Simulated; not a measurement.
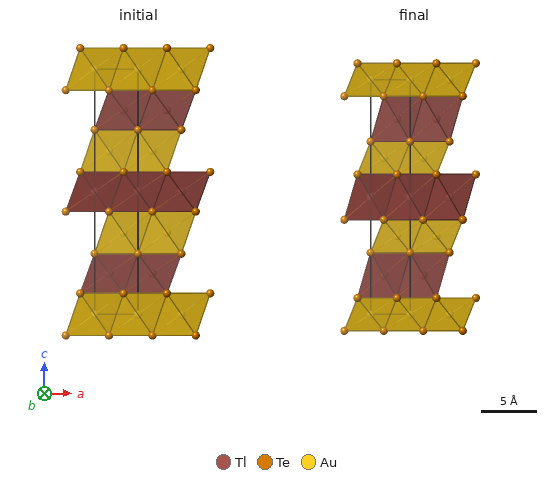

The structure of a crystal of TlTe2Au (built on the SnTe2Pb-166 type type) before (left) and after (right) a relaxation, at one scale.

Style: polyhedral. Shown: the conventional cell (3 times the calculation's cell), repeated 2 × 1 × 1 with one cell outlined, along the b axis. Lengths and directions refer to the drawn axes.

Computed with an electronic-structure code, DFT, PBEsol, plane waves, PAW.

Input file:
```yaml
crystal:
  lattice:
    - [2.29168697, 1.32310609, 7.48959931]
    - [-2.29168697, 1.32310609, 7.48959931]
    - [0.0, -2.64621217, 7.48959931]
  atoms:
    - { symbol: Tl, position: [0.5, 0.5, 0.5] }
    - { symbol: Te, position: [0.24747241, 0.24747241, 0.24747241] }
    - { symbol: Te, position: [0.75252759, 0.75252759, 0.75252759] }
    - { symbol: Au, position: [0.0, 0.0, 0.0] }
kpoints:
  mp_grid: { grid: [6, 6, 6] }
hamiltonian:
  xc: pbesol
scf:
  occupations: { method: fermi_dirac, width: 0.03 }
relax:
  f_tol: 0.01
  cell: {}
  max_steps: 120
```

Launched with:
```bash
dft run input.yaml --threads 2 --pin off --max-ram 2211MiB --backend cpu --events-out ev --progress --plain --runs-dir out
```

> What changed between the two?

Over 5 accepted moves (6 points after the start) the energy falls by 393 meV per atom. The largest force component goes from 1.1 to 0.0023 eV/Å. Pressure: −8.06 GPa at the start and −0.04 GPa at the end. At 1 point the geometry stayed and the basis and grid were re-selected for the new cell (energy shift of 1.0 meV per atom at most each time). The largest moves relative to the cell, 0.34 Å, are those of Te2 and Te3. Te3 goes along −c. Au and Tl stay in place. The volume changes by −20.7 %, with a = b 4.583 → 4.172 Å (−9.0 %), c 22.469 → 21.494 Å (−4.3 %). Near-neighbour distances that change, for instance: Te2–Au4 3.275 → 2.841 Å, Tl1–Te2 3.209 → 3.180 Å. Bond angles that change, for instance: Tl1–Te3–Tl1 91.1° → 82.0°, Te2–Tl1–Te3 88.9° → 98.0°, Te2–Tl1–Te2 91.1° → 82.0°. The space group stays R-3m (No. 166).

Timing: the PBEsol relaxation behind this (4 atoms in its input) took 31 s (wall time) on 2 threads of Arm Neoverse V2, with a peak memory of 0.5 GiB. The host was shared, so the time is rough. The program was a development build.
